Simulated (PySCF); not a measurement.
**CH₅As, SMILES `C[AsH2]`: what the electrons do**

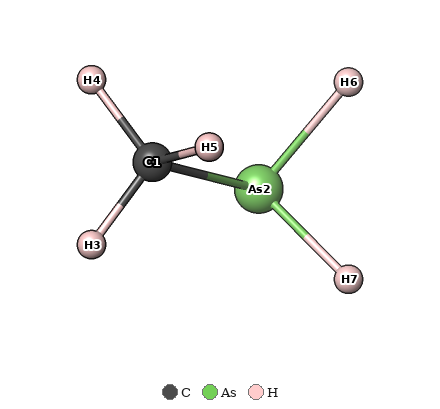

The molecule, with its atoms numbered as below. No frequency check shows the geometry to be a minimum.

Coordinates in Å:

```
C1       1.5507    0.0000   -0.0187
As2     -0.4218   -0.0002    0.0652
H3       1.9365   -0.8827    0.4913
H4       1.9365    0.8792    0.4970
H5       1.9180    0.0037   -1.0427
H6      -0.5881    1.0571   -0.9887
H7      -0.5881   -1.0508   -0.9955
```

Part 1: Bonding charge

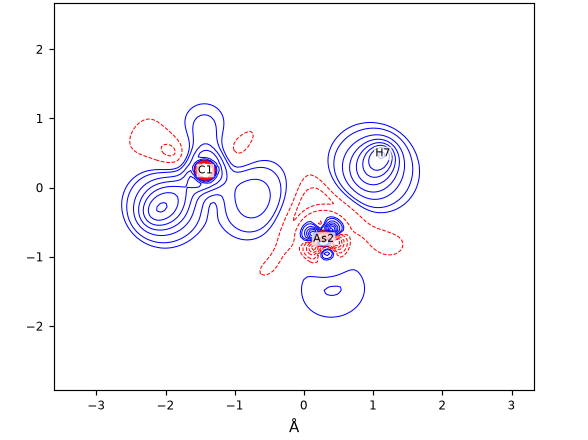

Deformation density (molecule less spherical, spin-averaged free atoms) in the plane of C1, As2 and H7; contours at ±0.05 to ±0.8 e/Å³; solid blue lines: gain, dashed red lines: loss.

Method: ωB97X/def2-TZVP; geometry: GFN2-xTB; program: PySCF.

Q: How much density has each bond in this plane gained at its critical point, relative to the free atoms?

A: As2–H7: +0.28 e/Å³ at the bond critical point (bond length 1.50 Å, Mayer order 1.0). C1–As2: +0.20 e/Å³ at the bond critical point (bond length 1.97 Å, Mayer order 1.0). In all, 1.6 electrons gather in the regions of gain relative to the promolecule.

Q: Where do the Hirshfeld charges lie?

A: The highest Hirshfeld charge is on As2 (+0.14 e), the lowest on C1 (−0.19 e).

Part 2: Bond critical points

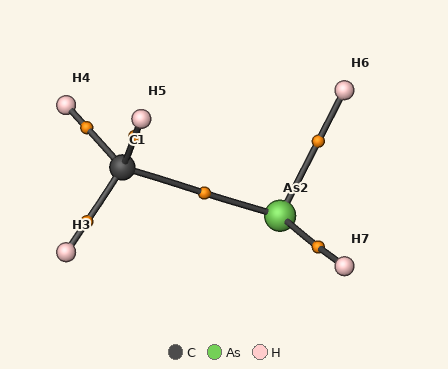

Molecular graph of the electron density (QTAIM): bond paths, bond critical points (orange), ring points (yellow, if any); weak paths are dashed.

Q: How many critical points of each kind are there, and does the count close?

A: 7 nuclei, 6 bond, 0 ring and 0 cage critical points: 7 − 6 + 0 − 0 = 1, as the Poincaré–Hopf relation requires.

Q: What does the calculation give at each kind of bond critical point?

A:
```json
{"bond": "C1–H5", "length (Å)": "1.088", "ρ (a.u.)": "0.279", "∇²ρ (a.u.)": "−0.95", "ε": "0.00", "H (a.u.)": "−0.281"}
{"bond": "C1–H4 (2 alike)", "length (Å)": "1.090", "ρ (a.u.)": "0.277", "∇²ρ (a.u.)": "−0.94", "ε": "0.01", "H (a.u.)": "−0.278"}
{"bond": "As2–H6 (2 alike)", "length (Å)": "1.502", "ρ (a.u.)": "0.154", "∇²ρ (a.u.)": "−0.09", "ε": "0.04", "H (a.u.)": "−0.111"}
{"bond": "C1–As2", "length (Å)": "1.974", "ρ (a.u.)": "0.136", "∇²ρ (a.u.)": "−0.08", "ε": "0.03", "H (a.u.)": "−0.082"}
```

Q: What kind of interaction is C1–H5?

A: Shared-shell (covalent): ρ = 0.279, ∇²ρ = −0.95, H = −0.281 a.u.

Part 3: Electrostatic potential

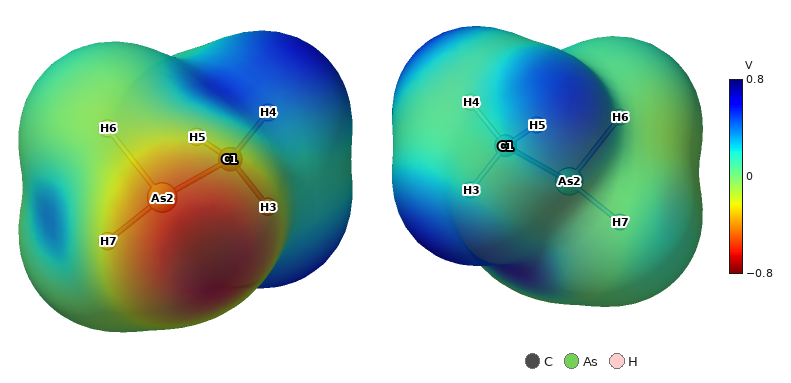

Electrostatic potential on the surface of electron density 0.001 a.u. (back view left, front view right).

Q: Where are the extremes of the potential on the surface?

A: Highest: 0.59 V, 1.4 Å from H3, and at like points elsewhere. Further maxima include 0.37 V, near H6 (1.90 Å) and H7 (2.06 Å), over As2 (2.2 Å); 0.15 V, 1.4 Å from H6. Lowest: −0.74 V, 2.4 Å from As2. Further minima include −0.09 V, near H6 (1.72 Å) and H7 (1.89 Å), over As2 (2.5 Å); 0.04 V, near H5 (1.77 Å), H4 (1.87 Å) and C1 (1.96 Å). The surface is sampled at points, so like sites can differ by a few per cent and only the strongest of them is named.

Q: What volume does the surface enclose, and what is the dipole moment?

A: About 84 Å³; the dipole moment is 0.9 D.

Part 4: In an electric field

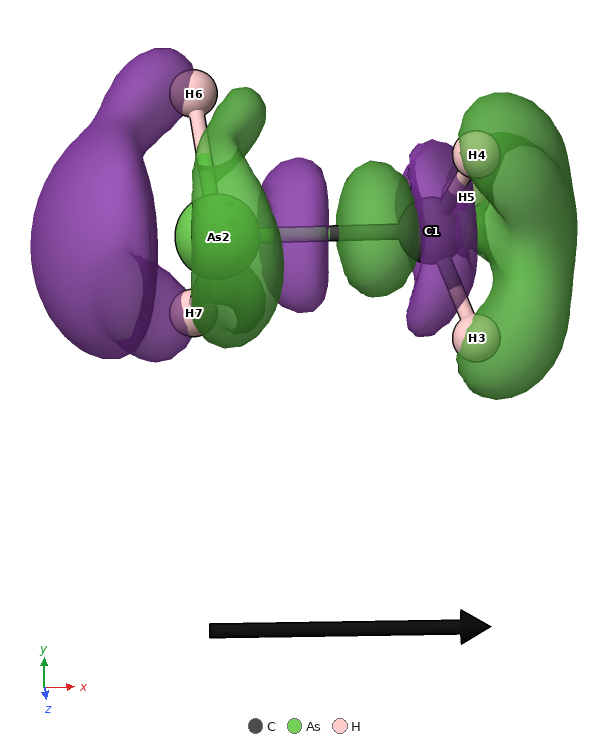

Change of the electron density in a uniform field of 0.21 V/Å along +x (arrow), surfaces at ±0.002 e/Å³ (purple: gain, green: loss).

Computed with PySCF, ωB97X/def2-TZVP, geometry: GFN2-xTB. A basis without diffuse functions makes polarisabilities too small.

Q: What dipole is induced, and what polarisability does it imply?

A: The induced dipole is 0.51 D (along the field); α along this axis, from the fields in both directions, is 50 bohr³ (7.4 Å³).

Q: Which atoms gain and lose the most charge?

A: Electrons gather most on As2 (Hirshfeld charge changes by −0.017 e) and leave C1 most (+0.007 e); 0.043 electrons are displaced in all.

Part 5: Removing or adding an electron

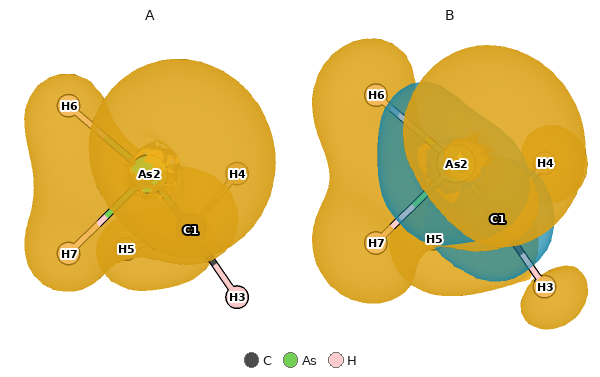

The Fukui function f⁻ from two separate SCF calculations and the density of the HOMO, at ±0.02 e/Å³ (yellow positive, teal negative).

Q: Which panel is which, and how good is the frozen-orbital picture?

A: B is f⁻ (it has negative regions), A the HOMO density. The HOMO lies on As2 (72 %), C1 (10 %) and H6 and H7 (6 % each); f⁻ (Hirshfeld-condensed) is largest on As2 (0.52); the vertical ionisation energy is 9.77 eV. Relaxation shifts 22 % of the electron between atoms. The orbital energy is −9.57 eV.

The PySCF runs shown took 16 s, 33 s and 2.5 min on 1 thread of Arm Neoverse N1, with other jobs on the host.
